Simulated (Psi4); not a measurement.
# A workflow on CHNS (SMILES N=C=S), part 2 of 2

Psi4 1.11. Earlier steps stand in the parts before.

### 3 Vibrational wavenumbers at r2SCAN-3c/def2-mTZVPP (density fitting) (run 2)

chns.dat

```
memory 1600 MB

molecule geom {
  0 1
  N     -0.263133     0.705845    -0.471792
  C      0.263195    -0.190114     0.138991
  S      1.100867    -1.281801     0.899414
  H     -1.239366     0.863931    -0.655864
  units angstrom
}

set t 400.0
set rotational_symmetry_number 1

frequency('r2scan-3c')
```

Started as:

```sh
$ psi4 -n 1 chns.dat chns.out
```

chns.out, cut to the lines that bear on the results:

```text
[...]
  Running in c1 symmetry.
[...]
  Nuclear repulsion =   79.787141750128768
[...]
  Multiplicity = 1
[...]
  Nalpha       = 15
  Nbeta        = 15
[...]
    Number of basis functions: 75
[...]
   @DF-RKS iter   1:  -491.25469243103379    3.68331e-02   1.16247e-02 DIIS/ADIIS
[...]
   @DF-RKS iter  12:  -491.59863430828199   -1.34719e-11   4.89661e-09 DIIS
[...]
    Orbital Energies [Eh]
    ---------------------
    Doubly Occupied:
       1A    -88.575622     2A    -14.198094     3A    -10.153072
       4A     -7.870706     5A     -5.818040     6A     -5.811833
       7A     -5.810030     8A     -0.927504     9A     -0.758883
      10A     -0.580998    11A     -0.429193    12A     -0.383458
      13A     -0.382086    14A     -0.262875    15A     -0.246272
[...]
  @DF-RKS Final Energy:  -491.59863430828199
   => Energetics <=
    Nuclear Repulsion Energy =             79.7826505503469150
    One-Electron Energy =                -833.8723735165237940
    Two-Electron Energy =                 300.7544161974320787
    DFT Exchange-Correlation Energy =     -38.2651314532451323
    Empirical Dispersion Energy =           0.0018039137079518
    VV10 Nonlocal Energy =                  0.0000000000000000
    Total Energy =                       -491.5986343082819872
[...]
  -Total Gradient:
     Atom            X                  Y                   Z
    ------   -----------------  -----------------  -----------------
       1        0.000537166829    -0.000640865810     0.000413879109
       2        0.000475540727    -0.000212975080     0.000262405551
       3        0.000164354430    -0.000374238123     0.000208960923
       4       -0.000154616203    -0.000158378557     0.000076867900
[...]
  ==> Harmonic Vibrational Analysis <==
[...]
  Freq [cm^-1]                 463.3276            489.9015            703.8931
[...]
  IR activ [km/mol]            56.9761              5.0015             327.8907
[...]
  Freq [cm^-1]                 887.1038           2049.1535           3686.1494
[...]
  IR activ [km/mol]             0.9502             641.3793            217.5715
[...]
  Total E_0, Enthalpy at 0 [K]                                                         -491.57977143 [Eh]
[...]
  Total H, Enthalpy at  400.00 [K]                                                     -491.57329392 [Eh]
[...]
  Total G, Gibbs energy at  400.00 [K]                                                 -491.61378145 [Eh]
[...]
```

Standard output:

```text
Warning: used thermodynamics relations inappropriate for low-frequency modes: ['463.3276' '489.9015']
```

Run time: 4.1 min. Hardware: 1 thread of Intel Xeon Platinum 8259CL at 2.50GHz (Skylake/Cascade Lake), shared host; peak memory 0.66 GiB.

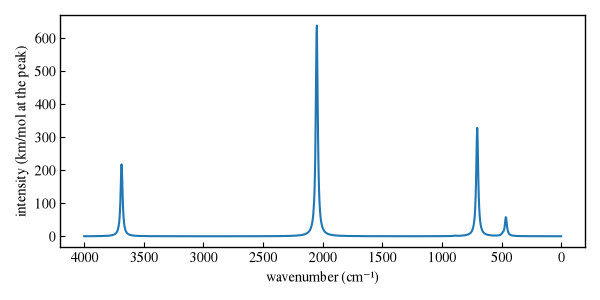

Harmonic infrared spectrum, unscaled, lines broadened by 10 cm⁻¹.

### 4 The energy at MP2/cc-pVTZ (density fitting, density fitting for correlation) (run 3)

run.py

```python
import psi4

psi4.set_memory(1600000000)
psi4.set_num_threads(1)
psi4.set_output_file('run.log', False)

molecule = psi4.geometry("""
0 1
N     -0.263133     0.705845    -0.471792
C      0.263195    -0.190114     0.138991
S      1.100867    -1.281801     0.899414
H     -1.239366     0.863931    -0.655864
units angstrom
""")

psi4.set_options(dict(reference='rhf', freeze_core='true'))

E = psi4.energy("mp2/cc-pVTZ", molecule=molecule)
print('E =', round(E, 9))
```

Started as:

```sh
$ python run.py
```

run.log, cut to the lines that bear on the results:

```text
[...]
  Running in c1 symmetry.
[...]
  Nuclear repulsion =   79.787141750128768
[...]
  Multiplicity = 1
[...]
  Nalpha       = 15
  Nbeta        = 15
[...]
    Number of basis functions: 108
[...]
   @DF-RHF iter   1:  -490.40088930537024   -5.82087e-01   3.40904e-03 ADIIS/DIIS
[...]
   @DF-RHF iter  13:  -490.46232220320303   -3.22302e-11   9.83571e-09 DIIS
[...]
    Orbital Energies [Eh]
    ---------------------
    Doubly Occupied:
       1A    -91.962819     2A    -15.604879     3A    -11.389667
       4A     -8.967121     5A     -6.648617     6A     -6.646233
       7A     -6.645850     8A     -1.280336     9A     -1.049262
      10A     -0.814408    11A     -0.611961    12A     -0.571165
      13A     -0.564327    14A     -0.390606    15A     -0.373050
[...]
  @DF-RHF Final Energy:  -490.46232220320303
   => Energetics <=
    Nuclear Repulsion Energy =             79.7871417501287681
    One-Electron Energy =                -833.4583253937031486
    Two-Electron Energy =                 263.2088614403713791
    Total Energy =                       -490.4623222032030299
[...]
 Multipole Moments:
 ------------------------------------------------------------------------------------
     Multipole            Electronic (a.u.)      Nuclear  (a.u.)        Total (a.u.)
 ------------------------------------------------------------------------------------
 L = 1.  Multiply by 2.5417464519 to convert [e a0] to [Debye]
 Dipole X            :          0.8735537           -1.6765595           -0.8030057
 Dipole Y            :         -1.0821583            1.3036639            0.2215057
 Dipole Z            :          0.7580479           -0.9670144           -0.2089665
 Magnitude           :                                                    0.8588073
[...]
```

The script printed:

```text
E = -490.984160267
```

It took 6.6 s on 1 thread of Intel Xeon Platinum 8259CL at 2.50GHz (Skylake/Cascade Lake), shared host; peak memory 0.32 GiB.

### 5 Results

This closing draws on all 2 parts.

```
                                                                            quantity             value
                               run 1, r2SCAN-3c/def2-mTZVPP: total energy at the end     -491.59863 Eh
                                         run 1, r2SCAN-3c/def2-mTZVPP: dipole moment            1.86 D
                                           run 1, r2SCAN-3c/def2-mTZVPP: HOMO energy          -6.70 eV
                                           run 1, r2SCAN-3c/def2-mTZVPP: LUMO energy          -1.90 eV
                                         run 1, r2SCAN-3c/def2-mTZVPP: HOMO–LUMO gap           4.80 eV
                            run 2, r2SCAN-3c/def2-mTZVPP: lowest harmonic wavenumber          463 cm⁻¹
                           run 2, r2SCAN-3c/def2-mTZVPP: highest harmonic wavenumber         3686 cm⁻¹
                                     run 2, r2SCAN-3c/def2-mTZVPP: zero-point energy       49.5 kJ/mol
run 2, r2SCAN-3c/def2-mTZVPP: ideal-gas entropy at 400 K (symmetry number 1 as used)  63.5 cal/(mol K)
                                                    run 3, MP2/cc-pVTZ: total energy     -490.98416 Eh
                             run 3, MP2/cc-pVTZ: HOMO energy (Hartree–Fock orbitals)         -10.15 eV
                             run 3, MP2/cc-pVTZ: LUMO energy (Hartree–Fock orbitals)           2.52 eV
                           run 3, MP2/cc-pVTZ: HOMO–LUMO gap (Hartree–Fock orbitals)          12.67 eV
                     run 3, MP2/cc-pVTZ: correlation energy (7 core orbitals frozen)        -521.8 mEh
```

In words: The optimisation (run 1, r2SCAN-3c/def2-mTZVPP) took 11 steps and changed the energy by -0.866 eV. All 6 modes (run 2, r2SCAN-3c/def2-mTZVPP) are real, so the shape is a minimum at this level.
